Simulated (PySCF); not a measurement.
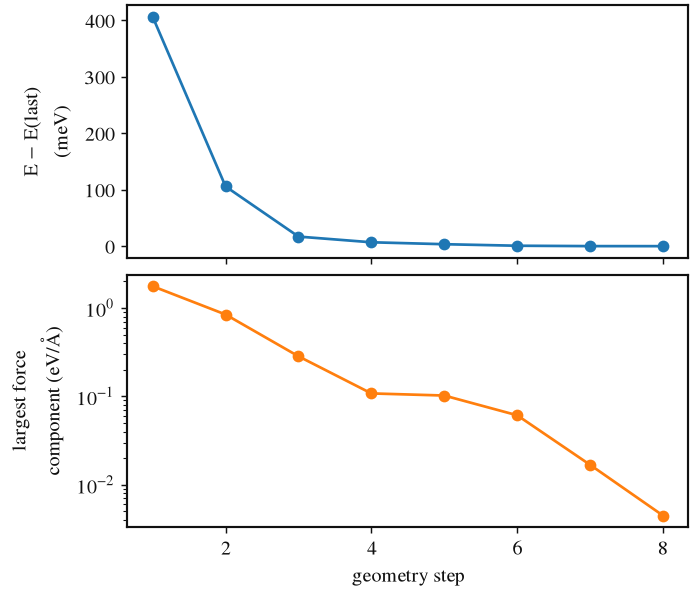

History of a geometry optimisation. The run: PbH5- molecule (charge −1), by RKS-based PBE0, Pb def2-TZVPD with ECP60, H def2-TZVPD; non-relativistic Hamiltonian with scalar-relativistic core potentials; density fitting in PySCF. The start has point group D3h, which is kept. A held symmetry can leave a saddle point.

The optimisation met its thresholds at geometry 8, counting the start as the first. The energy fell by about 410 meV from the first step to the last. The largest force component goes from about 1.8 eV/Å at the start to 4 × 10⁻³ eV/Å at the end.

The PySCF run behind this (6 atoms in its input) took 9 s of wall time on 4 threads (processor not recorded).
